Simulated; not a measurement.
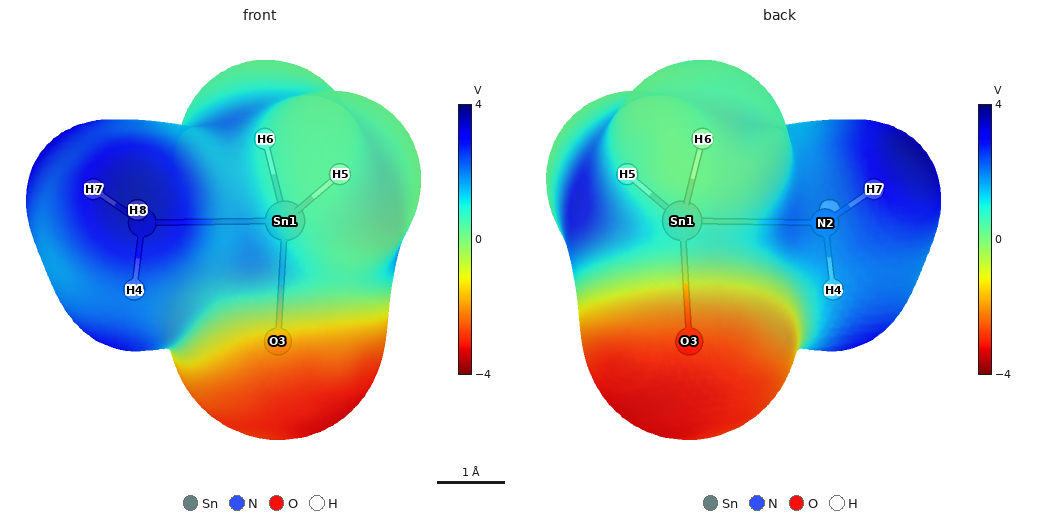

The picture shows: H5NOSn. The electrostatic potential painted on the density surface at 0.004 e/bohr³, seen from the front and from behind; red is negative and blue positive.

The product side of a reaction path; geometry: PBE0-D4/def2-TZVP; core potentials replace the inner electrons of Sn.

The calculation used RKS PBE0-D4/def2-TZVPP.

```xyz
8

Sn   -1.1645    0.3944    0.1597
N     1.0401   -0.3487   -0.0993
O    -1.4166    0.3266   -1.6636
H     0.9655   -0.4081   -1.1149
H    -0.8040    1.8297    1.0435
H    -1.6742   -0.8284    1.2626
H     1.2711   -1.2640    0.2705
H     1.7825    0.2984    0.1416
```

**Which sites attract a positive test charge, and which a negative one?**

A positive charge is drawn to the negative regions and a negative charge to the positive ones. The most negative region (about −3.3 V) lies over O3, the most positive (about +3.7 V) over H7 and H8. O3 is a likely acceptor of a hydrogen bond.

Time and hardware: the PBE0-D4/def2-TZVPP run behind this (8 atoms in its input) took 2.8 s on 4 threads of Intel Xeon at 2.5 GHz. Launch command: `dft run in.yaml --threads 4 --pin off --events-out ev --progress --plain --max-ram 9574MiB`. The host was shared, and the program was a development build.
